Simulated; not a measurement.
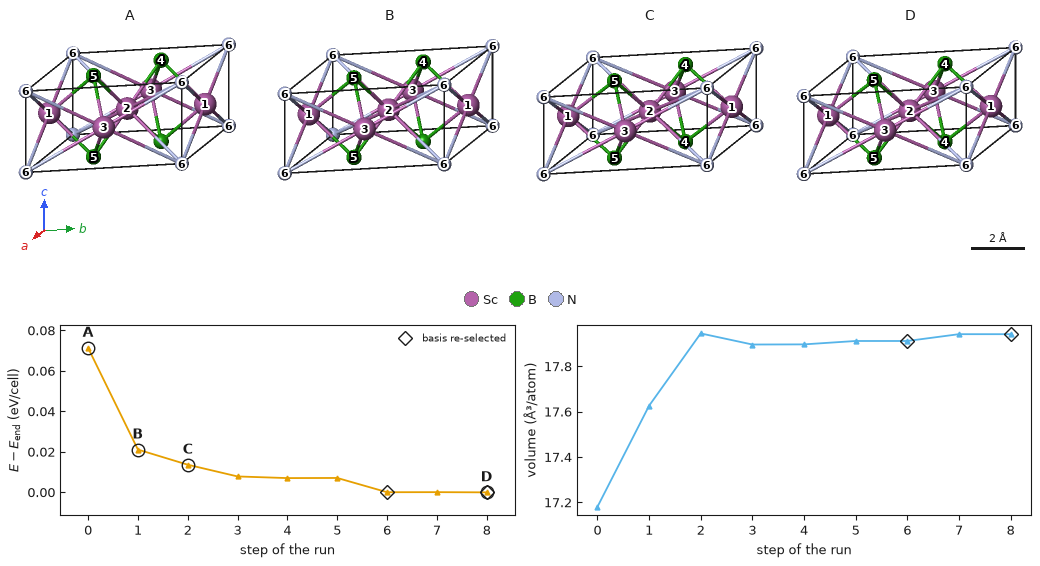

Frames of a relaxation of crystalline Sc₃B₂N (a generated structure, set up in P6/mmm), marked on the history of the run. The picture is a ball-and-stick view of the cell of the calculation, seen slightly off an axis.

These are results of DFT PBE, scalar-relativistic, plane waves, PAW, not measurements.

The input:
```yaml
crystal:
  lattice:
    - [6.1006386674, 0.0, 0.0]
    - [-3.0503193337, 5.2833080653, 0.0]
    - [0.0, 0.0, 3.1982801121]
  atoms:
    - { symbol: Sc, position: [0.5, 0.0, 0.5] }
    - { symbol: Sc, position: [0.5, 0.5, 0.5] }
    - { symbol: Sc, position: [0.0, 0.5, 0.5] }
    - { symbol: B, position: [0.3333333333, 0.6666666667, 0.0] }
    - { symbol: B, position: [0.6666666667, 0.3333333333, 0.0] }
    - { symbol: "N", position: [0.0, 0.0, 0.0], spin: 1.26 }
basis:
  ecutwfc: 420
kpoints:
  mp_grid: { grid: [6, 6, 12] }
hamiltonian:
  xc: pbe
scf:
  occupations: { method: gaussian, width: 0.1 }
output:
  forces: true
  stress: true
  eigenvalues: true
  populations: true
  write_density: true
  write_potential: true
  elf: true
  volumetric_format: npy
magnetization:
  spin_polarized: true
relax:
  adjacent_minimum: "off"
  f_tol: 0.01
  max_steps: 80
  cell: { stress_tol: 0.05 }
```

Command:
```bash
dft run input.yaml --threads 1 --pin off --max-ram 2560MiB --backend cpu --events-out ev --progress --plain --runs-dir out
```

Question: Describe the path.

Answer: The energy falls by 71.4 meV per cell of the calculation in 6 accepted moves (8 points after the start). All forces vanish by symmetry, so only the cell relaxes. The pressure goes from 1.15 to 0.00 GPa. The SCF was repeated twice at an unchanged geometry on a basis and grid sized afresh for the cell, which shifted the energy by 7.0 meV per cell of the calculation at most. No atom moves by more than 0.005 Å relative to the cell. The drawn cell changes as follows: a = b 6.101 → 6.364 Å (+4.3 %), c 3.198 → 3.070 Å (−4.0 %); the volume changes by +4.4 %. Near-neighbour distances that change, for instance: Sc1–Sc2 3.050 → 3.182 Å, Sc1–Sc1 3.198 → 3.070 Å, Sc1–N6 3.444 → 3.533 Å, Sc1–B4 2.379 → 2.394 Å. Bond angles that change, for instance: Sc1–B4–Sc1 84.5° → 79.8°, B4–Sc1–B4 84.5° → 79.8°, B4–Sc1–B5 95.5° → 100.2°. The space group stays P6/mmm (No. 191). Energy changes below include the shifts from bases selected anew. From step 0 to 1: volume +2.6 %, energy −50.3 meV per cell of the calculation. From step 1 to 2: volume +1.8 %, energy −7.5 meV per cell of the calculation. From step 2 to 8: energy −13.7 meV per cell of the calculation.

```csv
step,"E − E(0), meV/atom","pressure, GPa","volume, Å³/atom",note
0,0.00,1.15,17.181,
1,-8.38,0.34,17.627,
2,-9.63,0.22,17.946,
3,-10.59,-0.10,17.897,
4,-10.73,0.05,17.897,
5,-10.72,0.00,17.912,
6,-11.89,0.07,17.912,"same geometry, new basis"
7,-11.89,0.00,17.942,
8,-11.90,0.00,17.942,"same geometry, new basis"
```

Timing: the PBE cell relaxation behind this (6 atoms in its input) needed 1.9 min (wall time) on one thread of Intel Xeon 6975P-C (Granite Rapids), with a peak memory of 0.59 GiB. The host was shared, and the program was a development build.
